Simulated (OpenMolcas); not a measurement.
## Single-point calculation, with input and output: CH3NO (part 1 of 3)

CH3NO, SMILES NC=O, computed with CASSCF/ANO-S-VDZP (OpenMolcas 26.06).

The geometry comes from this level: PBE0-D4/def2-TZVP.

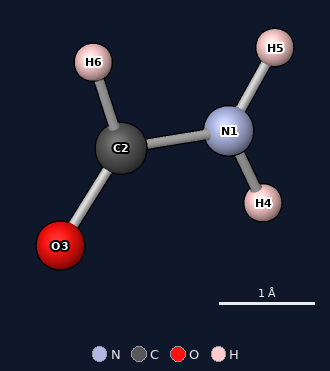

*The structure (ball-and-stick view, seen at a tilt; atoms are numbered from 1 in the order of the input).*

Bond lengths as drawn: C–H 1.11 Å, C–N 1.35 Å, C–O 1.21 Å and H–N 1.00 to 1.01 Å.

Summary

```csv
quantity,value
outcome,converged
total energy,−169.002213 hartree
CASSCF energy,−169.002213 hartree
basis functions,57
hardware,"1 thread of Arm Neoverse V2, 24 GiB of memory available, shared host"
wall time,5.4 s
peak memory,0.37 GiB
```

Notes

The record of the run, not the program, notes: an active orbital turned away from the chosen space; an active orbital is nearly full or empty.

Input file
```
* CH3NO CASSCF
&GATEWAY
COORD
6
bohr
N      0.25647363    -1.11690373    -0.62929770
C     -0.25369573     1.06132688     0.60036599
O     -2.32037581     1.70579908     1.31249038
H     -1.16070758    -2.32774574    -1.00442723
H      2.01966369    -1.54874394    -1.17633562
H      1.45866070     2.22626745     0.89722307
BASIS
ANO-S-MB
GROUP
NoSym
&SEWARD
&RASSCF
FILEORB
$CurrDir/step1.ScfOrb
ALTER
1
1 10 11
SPIN
1
NACTEL
4 0 0
INACTIVE
10
RAS2
3
ORBLISTING
Nothing
>>> COPY $Project.RunFile RUNFIL1
>>> COPY $Project.RasOrb INPORB
&GATEWAY
COORD
6
bohr
N      0.25647363    -1.11690373    -0.62929770
C     -0.25369573     1.06132688     0.60036599
O     -2.32037581     1.70579908     1.31249038
H     -1.16070758    -2.32774574    -1.00442723
H      2.01966369    -1.54874394    -1.17633562
H      1.45866070     2.22626745     0.89722307
BASIS
ANO-S-VDZP
GROUP
NoSym
RICD
&SEWARD
>>> COPY $Project.RunFile RUNFIL2
&EXPBAS
&RASSCF
FILEORB
$Project.ExpOrb
SPIN
1
NACTEL
4 0 0
INACTIVE
10
RAS2
3
ORBLISTING
Nothing
ORBAPPEAR
Compact
```

Command:
```bash
export MOLCAS_MEM=1860
pymolcas step2.input > step2.log
```

What the program printed
```
--- Start Module: gateway ---

                                              &GATEWAY

                       available to each process: 1.9 GB of memory, 1 thread

++    Symmetry information:
      ---------------------

                    Character Table for C1

                             E
                    a        1  x, y, xy, Rz, z, xz, Ry, yz, Rx, I
--

++    Basis set information:
      ----------------------

      Basis set label: N.ANO-S...2S1P.

      Electronic valence basis set:
      ------------------
      Associated Effective Charge   7.000000 au
      Associated Actual Charge      7.000000 au
      Nuclear Model: Point charge

      Shell  nPrim  nBasis  Cartesian Spherical Contaminant
         s      10       2        X
         p       6       1        X

      Basis set label: C.ANO-S...2S1P.

      Electronic valence basis set:
      ------------------
      Associated Effective Charge   6.000000 au
      Associated Actual Charge      6.000000 au
      Nuclear Model: Point charge

      Shell  nPrim  nBasis  Cartesian Spherical Contaminant
         s      10       2        X
         p       6       1        X

      Basis set label: O.ANO-S...2S1P.

      Electronic valence basis set:
      ------------------
      Associated Effective Charge   8.000000 au
      Associated Actual Charge      8.000000 au
      Nuclear Model: Point charge

      Shell  nPrim  nBasis  Cartesian Spherical Contaminant
         s      10       2        X
         p       6       1        X

      Basis set label: H.ANO-S...1S.

      Electronic valence basis set:
      ------------------
      Associated Effective Charge   1.000000 au
      Associated Actual Charge      1.000000 au
      Nuclear Model: Point charge

      Shell  nPrim  nBasis  Cartesian Spherical Contaminant
         s       7       1        X
--

++    Molecular structure info:
      -------------------------

                    ************************************************
                    **** Cartesian Coordinates / bohr, angstrom ****
                    ************************************************

     Center  Label                x              y              z                     x              y              z
        1      N1               0.256474      -1.116904      -0.629298              0.135720      -0.591040      -0.333010
        2      C2              -0.253696       1.061327       0.600366             -0.134250       0.561630       0.317700
        3      O3              -2.320376       1.705799       1.312490             -1.227890       0.902670       0.694540
        4      H4              -1.160708      -2.327746      -1.004427             -0.614220      -1.231790      -0.531520
        5      H5               2.019664      -1.548744      -1.176336              1.068760      -0.819560      -0.622490
        6      H6               1.458661       2.226267       0.897223              0.771890       1.178090       0.474790

                    ***************************************
                    *    InterNuclear Distances / bohr    *
                    ***************************************

               1 N1            2 C2            3 O3            4 H4            5 H5            6 H6
    1 N1       0.000000
    2 C2       2.552848        0.000000
    3 O3       4.286997        2.278954        0.000000
    4 H4       1.901385        3.857959        4.793998        0.000000
    5 H5       1.895937        3.890668        5.968438        3.278896        0.000000
    6 H6       3.866822        2.092218        3.837245        5.587164        4.343395        0.000000

                    *******************************************
                    *    InterNuclear Distances / angstrom    *
                    *******************************************

               1 N1            2 C2            3 O3            4 H4            5 H5            6 H6
    1 N1       0.000000
    2 C2       1.350909        0.000000
    3 O3       2.268581        1.205971        0.000000
    4 H4       1.006169        2.041544        2.536875        0.000000
    5 H5       1.003286        2.058853        3.158361        1.735117        0.000000
    6 H6       2.046234        1.107154        2.030583        2.956600        2.298426        0.000000

                    **************************************
                    *    Valence Bond Angles / degree    *
                    **************************************
                          Atom centers                 Phi
                      2 C2       1 N1       4 H4       119.30
                      2 C2       1 N1       5 H5       121.28
                      4 H4       1 N1       5 H5       119.42
                      1 N1       2 C2       3 O3       124.96
                      1 N1       2 C2       6 H6       112.33
                      3 O3       2 C2       6 H6       122.71

           ***************************************************************
           *              Valence Dihedral Angles / degree               *
           ***************************************************************
                    Atom centers                       Phi1     Phi2     Theta
           4 H4       1 N1       2 C2       6 H6        119.30   112.33  -179.98
           5 H5       1 N1       2 C2       6 H6        121.28   112.33    -0.04
           3 O3       2 C2       1 N1       4 H4        124.96   119.30     0.02
           3 O3       2 C2       1 N1       5 H5        124.96   121.28   179.97
--

            Nuclear Potential Energy             71.53447910 au

--- Stop Module: gateway /rc=_RC_ALL_IS_WELL_ ---

--- Start Module: seward ---

                                              &SEWARD

                       available to each process: 1.9 GB of memory, 1 thread

               SEWARD will generate:
                  Multipole Moment integrals up to order  2
                  Kinetic Energy integrals
                  Nuclear Attraction integrals (point charge)
                  One-Electron Hamiltonian integrals
                  Velocity integrals
                  Orbital angular momentum around ( -0.7603   0.5046   0.4019 )
                  Velocity quadrupole around ( -0.7603   0.5046   0.4019 )
                  Two-Electron Repulsion integrals

                   Integrals are discarded if absolute value <: 1.00E-14
                   Integral cutoff threshold is set to       <: 1.00E-16

            Nuclear Potential Energy             71.53447910 au

      Basis set specifications :
      Symmetry species         a
      Basis functions           18

--- Stop Module: seward /rc=_RC_ALL_IS_WELL_ ---

--- Start Module: rasscf ---

                                              &RASSCF

                       available to each process: 1.9 GB of memory, 1 thread

      Header of the ONEINT file:
      --------------------------

      OrdInt status: non-squared

      Cartesian coordinates in angstrom:
      -----------------------------------------------------
      No.  Label        X            Y            Z
      -----------------------------------------------------
       1   N1         0.13572000  -0.59104000  -0.33301000
       2   C2        -0.13425000   0.56163000   0.31770000
       3   O3        -1.22789000   0.90267000   0.69454000
       4   H4        -0.61422000  -1.23179000  -0.53152000
       5   H5         1.06876000  -0.81956000  -0.62249000
       6   H6         0.77189000   1.17809000   0.47479000
      -----------------------------------------------------
      Nuclear repulsion energy =   71.53447910

++    Wave function specifications:
      -----------------------------

      Number of closed shell electrons          20
      Number of electrons in active shells       4
      Max number of holes in RAS1 space          0
      Max nr of electrons in RAS3 space          0
      Number of inactive orbitals               10
      Number of active orbitals                  3
      Number of secondary orbitals               5
      Spin quantum number                      0.0
      State symmetry                             1
--

++    Orbital specifications:
      -----------------------

      Symmetry species                           1
                                                 a
      Frozen orbitals                            0
      Inactive orbitals                         10
      Active orbitals                            3
      RAS1 orbitals                              0
      RAS2 orbitals                              3
      RAS3 orbitals                              0
      Secondary orbitals                         5
      Deleted orbitals                           0
      Number of basis functions                 18
--

++    CI expansion specifications:
      ----------------------------

      Number of CSFs                             6
      Number of spin combinations                6
      Number of determinants                     9
      Number of root(s) required                 1
      Root chosen for geometry opt.              1
      CI root used                               1

      highest root included in the CI            1
      max. size of the explicit Hamiltonian      6
--

++    Optimization specifications:
      ----------------------------

      RASSCF algorithm: Conventional
      Maximum number of macro iterations       200
      Maximum number of SX iterations          100
      Threshold for RASSCF energy            1.000E-08
      Threshold for max MO rotation          1.000E-01
      Threshold for max BLB element          1.000E-04
      Level shift parameter                  5.000E-01
      Make Quasi-Newton update
--

      The MO-coefficients are taken from the file:
      step1.ScfOrb
      Title: SCF orbitals

      Total molecular charge    0.00

      Molecular orbitals exchanged:
        In symmetry  1 :  10  11

      ************************************************************************************************************************
      *                                            Wave function control section                                             *
      ************************************************************************************************************************

                                         RASSCF iterations: Energy and convergence statistics
                                         ----------------------------------------------------

          iter iter root      energy       change     param      element    value   shift minimum  type update hh:mm:ss
 Nr of preliminary CI iterations:   1
        1   1    8    1  -168.62693962    0.00E+00  -5.80E-03    9  18 1  1.63E-02*  0.00   0.00    SX    NO    0:00:00
        2   1    8    1  -168.62749529   -5.56E-04* -3.69E-04    4  18 1  1.15E-03*  0.00   0.00    SX    NO    0:00:00
        3   1    8    1  -168.62749022    5.07E-06*  1.55E-03    9  18 1  4.36E-03*  0.00   0.00    SX    NO    0:00:00
        4   1    7    1  -168.62752206   -3.18E-05* -1.88E-04    8  18 1 -4.96E-04*  0.00   0.00    SX    NO    0:00:00
        5   1    7    1  -168.62752132    7.42E-07*  2.99E-04    9  18 1  1.20E-03*  0.00   0.23    SX   YES    0:00:00
        6   1    7    1  -168.62752325   -1.93E-06* -2.81E-04    9  18 1  2.69E-04*  0.00   1.14    QN   YES    0:00:00
        7   1    7    1  -168.62752348   -2.26E-07*  1.02E-03    9  18 1  2.09E-04*  0.00   1.13    QN   YES    0:00:00
        8   1   10    1  -168.62752345    2.46E-08*  3.16E-04    9  18 1 -4.72E-04*  0.00   0.56    LS   YES    0:00:00
        9   1    7    1  -168.62752357   -1.22E-07*  4.73E-04    8  18 1  1.87E-04*  0.00   2.50    LS   YES    0:00:00
       10   1    7    1  -168.62752356    9.47E-09  -5.89E-04   10  17 1  2.20E-04*  0.00   0.57    QN   YES    0:00:00
       11   1    7    1  -168.62752364   -7.08E-08*  5.90E-04    8  18 1  8.32E-05   0.00   1.04    QN   YES    0:00:00
       12   1    9    1  -168.62752366   -2.44E-08*  6.40E-03   10  17 1  3.61E-05   0.00   1.99    QN   YES    0:00:00
       13   1   10    1  -168.62752377   -1.08E-07*  7.76E-03    5  14 1  3.46E-04*  0.00   0.89    QN   YES    0:00:00
       14   1   10    1  -168.62752419   -4.18E-07*  1.11E-02    8  18 1 -5.54E-04*  0.00   2.50    LS   YES    0:00:00
       15   1   10    1  -168.62752527   -1.08E-06*  1.57E-02    8  18 1 -8.97E-04*  0.00   2.50    LS   YES    0:00:00
       16   1   11    1  -168.62752776   -2.49E-06*  3.74E-02    8  18 1 -1.38E-03*  0.00   2.50    QN   YES    0:00:00
       17   1   10    1  -168.62752372    4.04E-06*  3.41E-02    9  16 1  1.45E-04*  0.00  -0.50    LS   YES    0:00:00
       18   1   11    1  -168.62752716   -3.44E-06*  4.27E-02    8  18 1 -1.32E-03*  0.00   2.50    LS   YES    0:00:00
       19   1   13    1  -168.62753839   -1.12E-05*  6.33E-02    8  18 1 -2.66E-03*  0.00   2.50    QN   YES    0:00:00
       20   1   10    1  -168.62752451    1.39E-05*  5.29E-02    9  16 1  4.63E-04*  0.00  -0.50    LS   YES    0:00:00
       21   1   13    1  -168.62753501   -1.05E-05*  6.07E-02    8  18 1 -2.36E-03*  0.00   2.50    LS   YES    0:00:00
       22   1   14    1  -168.62755981   -2.48E-05* -8.98E-02    8  18 1 -4.26E-03*  0.00   2.50    QN   YES    0:00:00
       23   1   11    1  -168.62752697    3.28E-05* -6.91E-02    8  18 1 -1.23E-03*  0.00  -0.50    LS   YES    0:00:00
       24   1   13    1  -168.62754955   -2.26E-05* -7.39E-02    8  18 1 -3.65E-03*  0.00   2.50    LS   YES    0:00:00
       25   1   15    1  -168.62759018   -4.06E-05* -1.06E-01*   8  18 1 -5.87E-03*  0.00   2.23    QN   YES    0:00:00
       26   1   12    1  -168.62752611    6.41E-05* -7.72E-02    8  18 1 -3.00E-03*  0.00  -0.50    LS   YES    0:00:00
       27   1   15    1  -168.62756837   -4.23E-05* -7.92E-02    8  18 1 -5.17E-03*  0.00   2.50    LS   YES    0:00:00
       28   1   15    1  -168.62763109   -6.27E-05*  7.02E-02    8  18 1 -7.06E-03*  0.00   2.25    QN   YES    0:00:00
       29   1   16    1  -168.62734696    2.84E-04* -1.51E-01*   8  18 1 -1.43E-02*  0.00  -0.50    QN   YES    0:00:00
       30   1   16    1  -168.62768804   -3.41E-04*  6.23E-02    8  18 1 -1.07E-02*  0.00   1.80    QN   YES    0:00:00
       31   1   16    1  -168.62792168   -2.34E-04*  7.14E-02    6  13 1 -2.78E-03*  0.00   0.80    QN   YES    0:00:00
       32   1   16    1  -168.62796517   -4.35E-05*  1.94E-02   11  18 1  1.53E-03*  0.00   1.21    QN   YES    0:00:00
       33   1   14    1  -168.62797457   -9.40E-06* -2.11E-02    9  18 1  1.24E-03*  0.00   1.54    QN   YES    0:00:00
       34   1   13    1  -168.62797908   -4.51E-06*  3.69E-03    9  16 1  4.01E-04*  0.00   1.04    QN   YES    0:00:00
       35   1   12    1  -168.62797966   -5.75E-07*  3.44E-03    9  18 1  3.28E-04*  0.00   1.36    QN   YES    0:00:00
       36   1   11    1  -168.62797996   -3.00E-07* -2.70E-03    7  17 1 -1.41E-04*  0.00   0.80    QN   YES    0:00:00
       37   1   11    1  -168.62798002   -6.28E-08*  7.38E-04    9  18 1  1.61E-04*  0.00   0.92    QN   YES    0:00:00
       38   1   11    1  -168.62798006   -4.11E-08*  2.82E-04    9  18 1  7.46E-05   0.00   1.54    QN   YES    0:00:00
       39   1    8    1  -168.62798008   -1.48E-08*  1.93E-04    9  18 1  4.08E-05   0.00   1.24    QN   YES    0:00:00
       40   1    7    1  -168.62798008   -6.52E-09  -2.38E-05    5  14 1  4.68E-06   0.00   0.99    QN   YES    0:00:00
      Convergence after 40 iterations
       41   1    7    1  -168.62798008   -3.58E-11  -2.38E-05    9  18 1  1.43E-05   0.00   0.99    QN   YES    0:00:00

      ************************************************************************************************************************
                                                      Wave function printout:
                       occupation of active orbitals, and spin coupling of open shells (u,d: Spin up or down)
      ************************************************************************************************************************

      Note: transformation to natural orbitals
      has been made, which may change the order of the CSFs.

      printout of CI-coefficients larger than  0.05 for root  1
      energy=    -168.627980
      conf/sym  111     Coeff  Weight
             1  220  -0.97525 0.95112
             3  202   0.21762 0.04736

      Natural orbitals and occupation numbers for root  1
      sym 1:   1.996959   1.905285   0.097756

      ************************************************************************************************************************
      *                                                    Final results                                                     *
      ************************************************************************************************************************

++    Final optimization conditions:
      ------------------------------

      Average CI energy                            -168.62798008
      RASSCF energy for state  1                   -168.62798008
      Super-CI energy                                -0.00000000
      RASSCF energy change                           -0.00000000
      Max change in MO coefficients               1.981E-05
      Max non-diagonal density matrix element    -2.379E-05
      Maximum BLB matrix element                  1.432E-05
      (orbital pair   9,  18 in symmetry   1)
      Norm of electronic gradient            3.100E-05
--

      Final state energy(ies):
      ------------------------

::    RASSCF root number  1 Total energy:   -168.62798008
      Von Neumann Entropy (Root   1) =  0.28172
```
